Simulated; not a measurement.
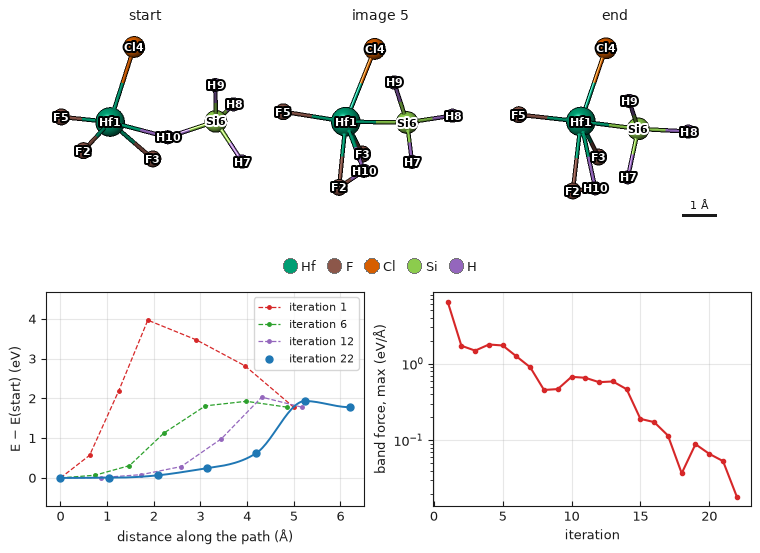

A search for the minimum-energy path of HfSiH$_{4}$ClF$_{3}$ by the nudged elastic band. Images are numbered from 0 (start) to 6 (end). The plot follows the band through its iterations. The picture is a ball-and-stick view, seen at a tilt.

Theory: RKS PBE-D4/def2-SVP. Settings: 5 movable images; climbing image; force threshold 0.03 eV/Å; iteration limit 60; starting path through a guess of the saddle point.

Q: Judge this run.

A: The result is final at these settings. The band converged in 22 iterations. The largest component of the band force went from 6.5 to 0.018 eV/Å. The climbing image converged on the top of the path. Its vibrational analysis gives one imaginary mode (247i cm⁻¹), as a transition state must have. The first iteration put the highest image at 3.97 eV. The energy climbs by 1.94 eV to image 5 and then falls by 0.15 eV, so the end point sits at +1.78 eV.

The run took 3.3 min on 4 threads of Arm Neoverse V2, with other jobs on the host, peak memory 0.2 GiB.
